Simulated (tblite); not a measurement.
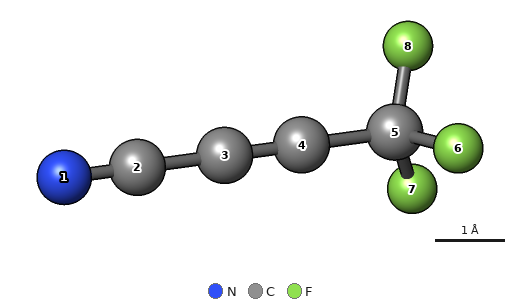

The starting structure (ball-and-stick view, seen at a tilt; atoms are numbered from 1 in the order of the input). Bond lengths as drawn: C–C 1.21 to 1.46 Å, C–F 1.34 Å and C–N 1.15 Å.

## Molecular dynamics of C$_{4}$F$_{3}$N

C$_{4}$F$_{3}$N, SMILES N#CC#CC(F)(F)F, computed with GFN2-xTB Langevin dynamics, gas phase (tblite 0.8.0).

## Output
```
t/fs     T/K   E - E0/eV
     0.0     68.8    -0.0000
   525.0     89.9     0.0877
  1050.0     71.8     0.0252
  1575.0    110.7     0.1336
  2100.0     69.2     0.1094
  2625.0     48.2     0.0746
  3150.0     80.1     0.0315
  3675.0     50.4     0.0676
  4200.0     89.7     0.0861
  4725.0     99.6     0.0711
  5250.0     76.4     0.0585
  5775.0     72.8     0.0820
  6300.0    101.1     0.1546
  6825.0     75.4     0.1280
  7350.0     81.2     0.0393
  7875.0    113.6     0.0762
  8400.0     88.6     0.0754
  8925.0     82.8     0.0737
  9450.0     71.4     0.0697
  9975.0    115.1     0.0694
 10500.0    100.2     0.0765
 11025.0     69.5     0.1083
 11550.0     80.3     0.0428
 12075.0     84.6     0.0963
 12600.0     98.5     0.0756
```

## Trajectory as extended XYZ (Å, eV, eV/Å), 25 frames, from step=0 to step=8400
```
8
Properties=species:S:1:pos:R:3:forces:R:3 step=0 time_fs=0.0 energy=-695.63116 temperature=68.8
N     1.2797    0.2360   -3.4741   -0.0010   0.0000   0.0010
C     0.8842    0.1643   -2.4006    0.0000   0.0000   0.0010
C     0.4127    0.0788   -1.1203   -0.0010   0.0000   0.0010
C    -0.0031    0.0034    0.0087    0.0000   0.0000   0.0000
C    -0.5066   -0.0880    1.3754   -0.0010   0.0000  -0.0010
F    -1.8419    0.0009    1.4164   -0.0010   0.0000  -0.0010
F    -0.1688   -1.2497    1.9490    0.0010   0.0010   0.0000
F    -0.0201    0.8920    2.1472    0.0010  -0.0010  -0.0010
8
Properties=species:S:1:pos:R:3:forces:R:3 step=350 time_fs=525.0 energy=-695.54345 temperature=89.9
N     1.1593    0.5610   -3.8545    0.2880   0.1020  -0.7430
C     0.8419    0.3283   -2.7829   -0.0840   0.0490  -0.3760
C     0.4311    0.1101   -1.5221   -0.1720  -0.1310   1.2320
C     0.1582   -0.0091   -0.3519    0.0520   0.1360   0.4930
C    -0.2326   -0.1464    1.0689   -0.8290  -1.0380  -1.3530
F    -1.6018   -0.2198    1.1155    0.6890  -0.1680   0.2360
F     0.2837   -1.2713    1.5913   -0.3060   0.0170  -0.0400
F     0.1296    0.8326    1.8345    0.3620   1.0330   0.5510
8
Properties=species:S:1:pos:R:3:forces:R:3 step=700 time_fs=1050.0 energy=-695.60599 temperature=71.8
N     0.9561    0.1265   -3.7052   -0.1600   0.0510   0.4250
C     0.6601    0.1322   -2.5941    0.1840   0.0120  -0.4330
C     0.3440    0.0880   -1.2651    0.1190  -0.0340  -0.6020
C     0.0844   -0.0385   -0.1001   -0.1680  -0.1140   0.1520
C    -0.1998   -0.2235    1.3086    0.0520   0.0320   0.1130
F    -1.4488   -0.6150    1.5488   -0.2640  -0.3050  -0.1030
F     0.6263   -1.1400    1.8338   -0.0440   0.0410   0.1340
F    -0.0497    0.9152    1.9799    0.2820   0.3180   0.3130
8
Properties=species:S:1:pos:R:3:forces:R:3 step=1050 time_fs=1575.0 energy=-695.49756 temperature=110.7
N    -0.7662    0.1638   -4.0992    0.0120  -0.2780   1.3230
C    -0.6994   -0.1103   -2.9760    0.0650   0.1130  -1.6640
C    -0.5649   -0.4307   -1.6627   -0.1880   0.1480   0.4910
C    -0.5609   -0.6133   -0.4673    0.7020   0.7460  -0.9630
C    -0.4738   -0.6808    0.9650   -0.9010   0.2100   0.7070
F    -1.3748   -1.5903    1.3323   -0.4010  -0.5920   0.7070
F     0.6889   -1.0363    1.4828    0.3250   0.0650  -0.1210
F    -0.8583    0.4777    1.5814    0.3870  -0.4110  -0.4800
8
Properties=species:S:1:pos:R:3:forces:R:3 step=1400 time_fs=2100.0 energy=-695.52173 temperature=69.2
N    -1.4906    1.1098   -3.8602   -0.0480  -1.1000   2.7700
C    -1.4468    0.6963   -2.7642    0.2400   1.1860  -2.6900
C    -1.2672    0.2513   -1.4858   -0.3370   0.2730  -1.0630
C    -1.1854   -0.1941   -0.3776   -0.1480  -0.2900   0.6460
C    -0.9517   -0.7246    0.9431    0.4670  -0.4030   0.8390
F    -1.2450   -2.0375    1.0515    0.1820   0.2680  -0.2830
F     0.3347   -0.5529    1.2918    0.3920  -0.3280  -0.2460
F    -1.6084   -0.1296    1.9303   -0.7480   0.3940   0.0270
8
Properties=species:S:1:pos:R:3:forces:R:3 step=1750 time_fs=2625.0 energy=-695.55660 temperature=48.2
N    -1.2927    1.7182   -4.0226   -0.0890  -0.0330   0.5890
C    -1.3345    1.3068   -2.9480    0.1970   0.0330  -0.7830
C    -1.3337    0.6847   -1.7364   -0.1900  -0.1110   0.4320
C    -1.4125    0.1130   -0.6746   -0.1590  -0.2020   0.4190
C    -1.3876   -0.7172    0.5428   -0.0100  -0.8630  -0.2310
F    -1.1225   -2.0175    0.1857   -0.2650   0.6810   0.1330
F    -0.4044   -0.3749    1.3717   -0.0750   0.2200   0.0470
F    -2.5346   -0.7568    1.2593    0.5910   0.2750  -0.6050
8
Properties=species:S:1:pos:R:3:forces:R:3 step=2100 time_fs=3150.0 energy=-695.59966 temperature=80.1
N    -0.5943    2.3820   -3.4766    0.0960   0.4450  -0.6040
C    -0.7948    1.7074   -2.5801   -0.1130  -0.7580   1.1120
C    -1.0137    0.8814   -1.4947   -0.1510  -0.0220   0.0180
C    -1.2617    0.1715   -0.5451    0.2190   0.5200  -0.8900
C    -1.5316   -0.7892    0.5028   -0.4080   0.2720   0.6310
F    -0.7054   -1.8286    0.4398   -0.0640  -0.1910   0.0480
F    -1.3832   -0.2296    1.7311   -0.1100  -0.3000  -0.4180
F    -2.8060   -1.2409    0.4250    0.5300   0.0320   0.1040
8
Properties=species:S:1:pos:R:3:forces:R:3 step=2450 time_fs=3675.0 energy=-695.56354 temperature=50.4
N    -0.5773    2.8920   -3.1530    0.2460   0.9430  -0.8020
C    -0.6953    2.0466   -2.4023   -0.3290  -0.7740   0.6850
C    -0.9212    1.0165   -1.5345    0.2600   0.6490  -0.4950
C    -1.0840    0.1429   -0.7329   -0.0090  -0.9150   0.2960
C    -1.3687   -1.0298    0.0820   -0.7690   0.7330   0.8220
F    -0.3075   -1.7486    0.3894    0.2890  -0.1260   0.0710
F    -1.9259   -0.5908    1.2715    0.2880  -0.6050  -0.7690
F    -2.2517   -1.8385   -0.5160    0.0240   0.0950   0.1910
8
Properties=species:S:1:pos:R:3:forces:R:3 step=2800 time_fs=4200.0 energy=-695.54502 temperature=89.7
N     0.8067    2.5889   -3.5919   -0.8890  -1.3090   1.4950
C     0.3437    1.8539   -2.8174    0.5760   0.8420  -1.1270
C    -0.1743    0.9270   -1.9357    0.4560   0.6970  -0.6060
C    -0.5559    0.0836   -1.1676    0.5100   0.8470  -0.9060
C    -0.9748   -0.8979   -0.2345    0.0680  -0.8600   0.5120
F     0.0835   -1.5207    0.3313   -0.2520  -0.1150  -0.1670
F    -1.6450   -0.3314    0.7602   -0.5170  -0.1050   0.3990
F    -1.7428   -1.8283   -0.8296    0.0480   0.0030   0.4000
8
Properties=species:S:1:pos:R:3:forces:R:3 step=3150 time_fs=4725.0 energy=-695.56009 temperature=99.6
N     0.6162    1.8548   -3.9783    0.1730   0.0060  -0.0530
C     0.4412    1.3695   -2.9568   -0.4120  -0.2490   0.9040
C     0.0890    0.7904   -1.7427    0.2720   0.3260  -1.1250
C    -0.3511    0.1838   -0.8033   -0.6520  -0.5860   0.9480
C    -0.8603   -0.5657    0.3786    0.6090   0.1070  -0.2180
F     0.0508   -0.5407    1.3665    0.0630  -0.0430  -0.0630
F    -1.9819   -0.0802    0.9073   -0.0710   0.1260  -0.3230
F    -1.0790   -1.8598    0.0855    0.0170   0.3140  -0.0690
8
Properties=species:S:1:pos:R:3:forces:R:3 step=3500 time_fs=5250.0 energy=-695.57268 temperature=76.4
N     1.1084    1.3192   -3.8120   -0.0260   0.1460  -0.0120
C     0.6654    1.0331   -2.7938    0.2050  -0.1950  -0.2500
C     0.1625    0.6013   -1.6065   -0.4690  -0.3130   1.0330
C    -0.2722    0.1814   -0.5528    0.0760   0.4160  -0.9590
C    -0.8798   -0.2057    0.7206   -0.1820  -0.8770  -1.1800
F     0.0462   -0.2648    1.6441    0.3850  -0.0060   0.9800
F    -1.8386    0.6322    1.0715   -0.2480   0.3100   0.3310
F    -1.4555   -1.4438    0.6370    0.2580   0.5180   0.0580
8
Properties=species:S:1:pos:R:3:forces:R:3 step=3850 time_fs=5775.0 energy=-695.54913 temperature=72.8
N     0.7984    1.5986   -3.9034    0.3310   0.2930  -0.6300
C     0.5721    1.2400   -2.8448   -0.6100  -0.4900   0.9250
C     0.1674    0.7708   -1.6159   -0.1510  -0.2880   0.7700
C    -0.2198    0.3268   -0.5503    0.6190   0.7320  -1.4620
C    -0.6256   -0.1189    0.7515   -1.4040  -0.2500   1.0020
F     0.3678   -0.4420    1.5529    0.7620   0.2340   0.2860
F    -1.3919    0.8127    1.4107    0.5760  -0.3520  -0.5030
F    -1.3916   -1.2300    0.7200   -0.1230   0.1210  -0.3890
8
Properties=species:S:1:pos:R:3:forces:R:3 step=4200 time_fs=6300.0 energy=-695.47653 temperature=101.1
N     1.0353    1.5930   -3.8855    0.0940   0.3450  -0.2220
C     0.7570    1.4555   -2.7810    0.3650   0.0860  -1.7090
C     0.4325    1.0696   -1.5540   -0.5780  -0.5500   2.0300
C     0.0912    0.6148   -0.4863    0.0920   0.1380   0.2960
C    -0.1425   -0.0057    0.8292   -0.3450  -0.9600  -1.2890
F     1.0337   -0.4473    1.3116   -0.5940   0.1960   0.2820
F    -0.7779    0.7653    1.6861    0.2870   0.1750   0.3300
F    -0.9578   -1.1068    0.6446    0.6800   0.5700   0.2820
8
Properties=species:S:1:pos:R:3:forces:R:3 step=4550 time_fs=6825.0 energy=-695.50311 temperature=75.4
N     0.5039    2.3246   -3.0901   -0.2770  -0.9070   1.0120
C     0.2431    1.7013   -2.1506   -0.0160   1.0200  -0.5170
C    -0.0789    1.0800   -0.9647    0.4700  -0.1260  -0.6550
C    -0.1317    0.3783    0.0150   -0.3050   0.6170  -1.2220
C    -0.2888   -0.3873    1.2025    0.3400   0.1350   1.1040
F     0.8644   -1.0012    1.4753    0.3770  -0.3630   0.2570
F    -0.5793    0.3941    2.2483    0.0960   0.4630   0.4830
F    -1.2362   -1.2917    1.1964   -0.6840  -0.8380  -0.4630
8
Properties=species:S:1:pos:R:3:forces:R:3 step=4900 time_fs=7350.0 energy=-695.59189 temperature=81.2
N    -0.2849    2.9819   -1.9762   -0.0470  -0.7670   0.5100
C    -0.2577    2.1729   -1.1545    0.1220   0.8270  -0.2590
C    -0.1742    1.3203   -0.0841   -0.1340   0.5690  -1.0390
C    -0.0929    0.5458    0.8240    0.1480  -0.6660   0.9470
C    -0.0350   -0.3913    1.9491   -0.5110  -0.1940  -0.4900
F     1.1122   -1.0455    2.0198    0.5230  -0.1390  -0.0550
F    -0.2184    0.2069    3.1207   -0.1940   0.0810   0.1560
F    -0.9934   -1.3385    1.7897    0.0930   0.2890   0.2310
8
Properties=species:S:1:pos:R:3:forces:R:3 step=5250 time_fs=7875.0 energy=-695.55494 temperature=113.6
N    -0.8214    2.4822   -1.8144   -0.1860   0.3360  -0.8360
C    -0.7109    1.8148   -0.8971    0.2070  -0.0300   0.9990
C    -0.4984    1.1339    0.2701    0.0840  -0.4910   0.0780
C    -0.2464    0.4595    1.2413    0.1640   0.0360  -0.5710
C     0.0205   -0.4369    2.3536    0.3870   0.0920   0.4830
F     1.2814   -0.9671    2.3490   -0.8200   0.6730   0.0560
F    -0.1841    0.2170    3.5200    0.3910  -0.3460  -0.1980
F    -0.8064   -1.4747    2.3458   -0.2270  -0.2720  -0.0120
8
Properties=species:S:1:pos:R:3:forces:R:3 step=5600 time_fs=8400.0 energy=-695.55578 temperature=88.6
N    -0.1553    3.4793   -2.0612   -0.0540  -0.1430   0.4740
C    -0.1858    2.7743   -1.1530   -0.0380  -0.1250  -0.4440
C    -0.1753    1.8403   -0.1502    0.2850  -0.4460   0.4670
C    -0.0190    0.9521    0.6644   -0.0680   1.2000  -1.0760
C     0.1237    0.0842    1.8037   -0.3190   0.1010   0.6580
F     1.3142   -0.5131    1.8611   -0.2240  -0.1770  -0.0310
F     0.0178    0.8341    2.9406   -0.0850  -0.5400  -0.3320
F    -0.8557   -0.8430    1.8152    0.5030   0.1300   0.2850
8
Properties=species:S:1:pos:R:3:forces:R:3 step=5950 time_fs=8925.0 energy=-695.55748 temperature=82.8
N     1.5620    3.4818   -2.1205   -0.4200  -0.3220   0.5380
C     1.0047    2.9611   -1.2593   -0.1830  -0.0980   0.4620
C     0.3852    2.2885   -0.2026    0.6640   0.3520  -1.0160
C    -0.0193    1.5448    0.6547   -0.1230  -0.0670  -0.3990
C    -0.4821    0.6220    1.6796   -0.4430   0.6050   0.4410
F     0.5572    0.0090    2.2288    0.1970  -0.3690   0.2210
F    -1.1119    1.3059    2.6683    0.0990  -0.2420  -0.1460
F    -1.3455   -0.3052    1.2510    0.2080   0.1410  -0.1000
8
Properties=species:S:1:pos:R:3:forces:R:3 step=6300 time_fs=9450.0 energy=-695.56150 temperature=71.4
N     2.2719    3.5166   -1.9683    0.0770  -0.1930   0.0880
C     1.5964    2.9953   -1.2016   -0.3070   0.3320  -0.0360
C     0.7009    2.4742   -0.3048    0.3480   0.0190  -0.2260
C    -0.1096    2.0461    0.4757    0.0280   0.1540  -0.0460
C    -0.9304    1.3287    1.4256   -0.2630  -0.3550   0.4160
F    -0.1577    0.3823    2.0120   -0.4540  -0.0960  -0.2480
F    -1.4294    2.0512    2.4292    0.1320   0.3490  -0.0180
F    -2.0017    0.7623    0.8384    0.4390  -0.2090   0.0700
8
Properties=species:S:1:pos:R:3:forces:R:3 step=6650 time_fs=9975.0 energy=-695.56180 temperature=115.1
N     2.6033    3.7099   -1.3656   -1.5190  -0.7840   0.7870
C     1.7110    3.2066   -0.8159    1.6920   0.8870  -0.8680
C     0.7302    2.6016   -0.0934    0.0910  -0.0800   0.0100
C    -0.0039    1.9686    0.6234    0.1850   0.3970  -0.2960
C    -1.0444    1.3699    1.4189   -0.2220   0.4250   0.8200
F    -0.7565    0.1331    1.7712    0.0900  -0.6700   0.1490
F    -1.2218    2.0614    2.5913   -0.1010  -0.2680  -0.7240
F    -2.2034    1.3456    0.7601   -0.2160   0.0940   0.1210
8
Properties=species:S:1:pos:R:3:forces:R:3 step=7000 time_fs=10500.0 energy=-695.55470 temperature=100.2
N     2.0455    3.6746   -1.6710    0.3960   0.1870  -0.2100
C     1.3946    2.9769   -1.0435   -0.9770  -0.5740   0.3900
C     0.5163    2.2184   -0.2909   -0.0500   0.0060   0.3700
C    -0.2708    1.6602    0.4453    0.5820   0.1680   0.1440
C    -1.1145    1.0245    1.4751   -0.0700  -0.6890  -0.7140
F    -0.7957   -0.2944    1.6651   -0.0320   0.9450  -0.0560
F    -1.0373    1.6394    2.6531    0.0370  -0.1030  -0.1700
F    -2.3988    1.0297    1.0754    0.1140   0.0600   0.2450
8
Properties=species:S:1:pos:R:3:forces:R:3 step=7350 time_fs=11025.0 energy=-695.52282 temperature=69.5
N     1.7260    3.8630   -1.1283    0.0710   0.1700  -0.3330
C     0.9718    3.2002   -0.5809   -0.1200  -0.3680   0.7800
C     0.1526    2.4189    0.2037    0.0730   0.0870  -0.4450
C    -0.5448    1.6587    0.8271   -0.8820  -0.3200   0.4040
C    -1.5673    0.8776    1.5955    1.5990   0.5540   0.2180
F    -1.1421   -0.3700    1.8216   -0.1020  -0.0770  -0.1020
F    -1.7092    1.4335    2.8373   -0.4680  -0.2340  -0.9320
F    -2.7072    0.8063    0.9258   -0.1710   0.1880   0.4090
8
Properties=species:S:1:pos:R:3:forces:R:3 step=7700 time_fs=11550.0 energy=-695.58836 temperature=80.3
N     1.1813    4.2548   -1.9163   -0.1710  -0.0550   0.0620
C     0.5020    3.5663   -1.2986    0.1880   0.0170  -0.0030
C    -0.2469    2.7118   -0.5371   -0.0680  -0.0690  -0.0890
C    -0.8998    1.8990    0.0702   -0.0920  -0.2750   0.1470
C    -1.6480    1.0057    0.9559   -0.3570  -0.7500  -0.1910
F    -1.2589   -0.2999    0.9074    0.0080   0.7370  -0.3040
F    -1.5104    1.3671    2.2211    0.0640   0.2700   0.4700
F    -2.9741    0.9974    0.6934    0.4280   0.1250  -0.0910
8
Properties=species:S:1:pos:R:3:forces:R:3 step=8050 time_fs=12075.0 energy=-695.53482 temperature=84.6
N     0.4779    4.3568   -2.2083    0.2100   0.5330  -0.4180
C     0.0519    3.5554   -1.5178   -0.1810  -0.4870   0.1850
C    -0.4200    2.5755   -0.6881    0.7010   1.8840  -1.6690
C    -0.6345    1.7793    0.1595   -0.8670  -1.9720   2.1120
C    -1.1832    0.8045    1.1050   -0.2080   0.4030   0.6020
F    -0.7778   -0.4254    0.8668    0.1400  -0.6030  -0.3420
F    -0.8696    1.0534    2.3889    0.3840   0.2980  -0.0630
F    -2.5241    0.8172    1.1014   -0.1790  -0.0570  -0.4050
8
Properties=species:S:1:pos:R:3:forces:R:3 step=8400 time_fs=12600.0 energy=-695.55558 temperature=98.5
N     1.0647    3.6554   -1.5777    0.6230   0.9670  -0.9590
C     0.6611    2.9520   -0.7845   -0.8570  -1.3780   1.2620
C     0.0820    2.0725    0.1102    0.0760  -0.0050   0.1560
C    -0.3939    1.3020    0.9146    0.1100   0.6880  -0.6960
C    -1.2078    0.4380    1.7685    1.2250   0.3170  -0.0580
F    -0.6352   -0.7749    1.8437   -0.3850  -0.0850   0.1720
F    -1.2567    0.9473    3.0107   -0.3380  -0.2780  -0.0850
F    -2.4241    0.3247    1.2674   -0.4540  -0.2260   0.2090
```

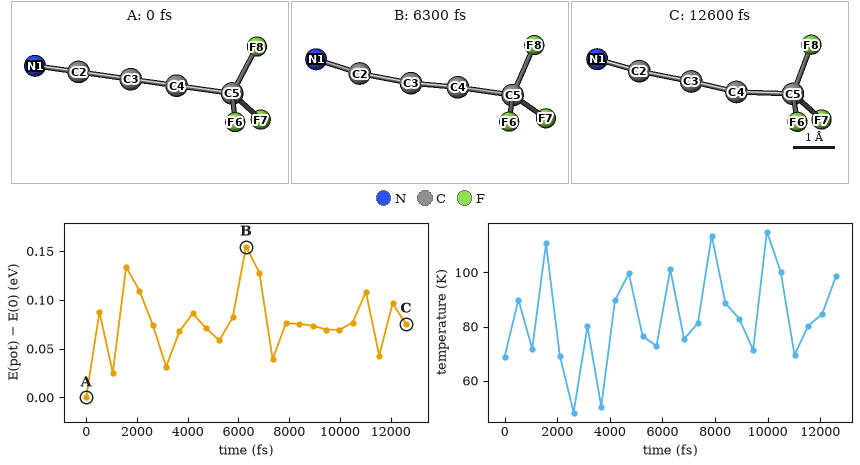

Frames of the molecular dynamics (ball-and-stick, seen at a tilt) above the curves, on which the letters mark them. The trajectory kept here has 25 frames over 12600 fs. The temperature starts at 69 K, ranges from 48 to 115 K and averages 89 K over the second half. The potential energy ends 0.076 eV above its first value. After an unweighted best fit of the last frame on the first, the root-mean-square displacement is 0.10 Å, and F8 has moved furthest (0.17 Å).

This output came from the following input.

## Input file
```
{"job": {"dt": 1.5, "steps": 8000, "equilibration": 400, "friction": 0.005, "h_mass": 4.0, "temperature": 100, "xc": "GFN2-xTB", "basis": "xTB", "kind": "md"}, "charge": 0, "multiplicity": 1}
N      1.279692     0.235960    -3.474143
C      0.884213     0.164329    -2.400628
C      0.412744     0.078760    -1.120292
C     -0.003106     0.003393     0.008749
C     -0.506564    -0.087988     1.375383
F     -1.841904     0.000932     1.416405
F     -0.168784    -1.249700     1.949036
F     -0.020061     0.891964     2.147229
```

The first line tells a small driver script what to run in tblite; the rest is the geometry in Å.

Launched with:
```bash
OMP_NUM_THREADS=1 python <driver script> task.json out
```

## Key numbers

```json
{"quantity": "outcome", "value": "finished"}
{"quantity": "mean temperature over the second half", "value": "89 K"}
{"quantity": "trajectory", "value": "25 frames kept, 12600 fs"}
{"quantity": "hardware", "value": "1 CPU thread, shared host"}
{"quantity": "wall time", "value": "35 s"}
{"quantity": "peak memory", "value": "0.46 GiB"}
```

Hardware used: one thread of AMD EPYC 7B13. The machine was shared with other jobs.
